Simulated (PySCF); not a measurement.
Se²⁺: atomic calculation

Se²⁺, configuration 1s2 2s2 2p6 3s2 3p6 3d10 4s1 4p3, multiplicity 3. Computed at this level: unrestricted HSE06, x2c-QZVPPall plus 1 even-tempered diffuse shell per l, spin-free X2C-1e, Gaussian nucleus (PySCF).

**The input**
```python
from pyscf import gto, scf, dft, mp, cc
import basis_set_exchange as bse
mol = gto.M(atom="Se 0 0 0", charge=2, spin=2, symmetry="D2h",
            basis=gto.basis.parse(bse.get_basis("x2c-QZVPPall", elements=["Se"], fmt="nwchem", augment_diffuse=1)),
            nucmod="G")
mf = dft.UKS(mol, xc="HSE06").sfx2c1e()
mf.irrep_nelec = {'Ag': (5, 6), 'B1g': (1, 1), 'B2g': (1, 1), 'B3g': (1, 1), 'B1u': (3, 2), 'B2u': (3, 2), 'B3u': (3, 2)}
mf.kernel()
```

The script is an equivalent of what the driver set up; the driver started from orbitals of its own, so the log can be shorter than this script's would be, and it computed the properties (radii, ⟨L²⟩, response) afterwards. It held the occupations shell by shell, which the script's counts by irreducible representation don't always enforce.

**Log (extracts)**
```
damping factor = 0
level_shift factor = 0
DIIS = <class 'pyscf.scf.diis.CDIIS'>
diis_start_cycle = 1
diis_space = 10
diis_damp = 0
SCF conv_tol = 1e-09
SCF conv_tol_grad = None
number electrons alpha = 17  beta = 15
XC functionals = HSE06
    J. Heyd, G. E. Scuseria, and M. Ernzerhof.,  J. Chem. Phys. 118, 8207 (2003)
    J. Heyd, G. E. Scuseria, and M. Ernzerhof.,  J. Chem. Phys. 124, 219906 (2006)
    A. V. Krukau, O. A. Vydrov, A. F. Izmaylov, and G. E. Scuseria.,  J. Chem. Phys. 125, 224106 (2006)
cycle= 1 E= -2427.99068104549  delta_E= -0.0142  |g|= 0.0684  |ddm|= 0.141
cycle= 2 E= -2427.99068331236  delta_E= -2.27e-06  |g|= 0.0696  |ddm|= 0.0239
cycle= 3 E= -2427.99100458923  delta_E= -0.000321  |g|= 0.00077  |ddm|= 0.0107
cycle= 4 E= -2427.99100462237  delta_E= -3.31e-08  |g|= 4.85e-05  |ddm|= 0.000357
cycle= 5 E= -2427.99100462276  delta_E= -3.92e-10  |g|= 1.79e-05  |ddm|= 6.01e-05
converged SCF energy = -2427.99100462276  <S^2> = 3.0001163  2S+1 = 3.6056158
```

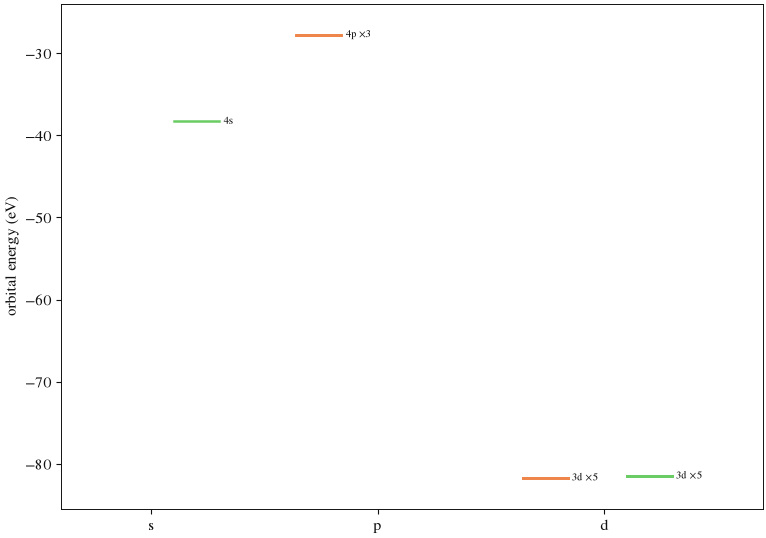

Figure 1. Orbital energies of the mean field, from the top down to −81.7 eV, by angular momentum, α spin at the left of each column and β at the right; ×n counts the orbitals under one label. Empty levels that the record names by l alone aren't drawn. The highest filled orbital is 4p α at −27.7 eV, the lowest empty one s α at −39.0 eV.

**Results in brief**

```
      quantity                      value
       outcome                  converged
  total energy         −2427.9910 hartree
          ⟨S²⟩                      3.000
SCF iterations                          5
      hardware  1 CPU thread, shared host
      CPU time      8 s (integrals apart)
```

**Remarks**

The driver held the occupations shell by shell, and empty s levels lie below the filled 4p. This is not the ground configuration of the species. ⟨S²⟩ is 3.00 where a pure state of this multiplicity has 2.00, so the determinant is spin-contaminated.
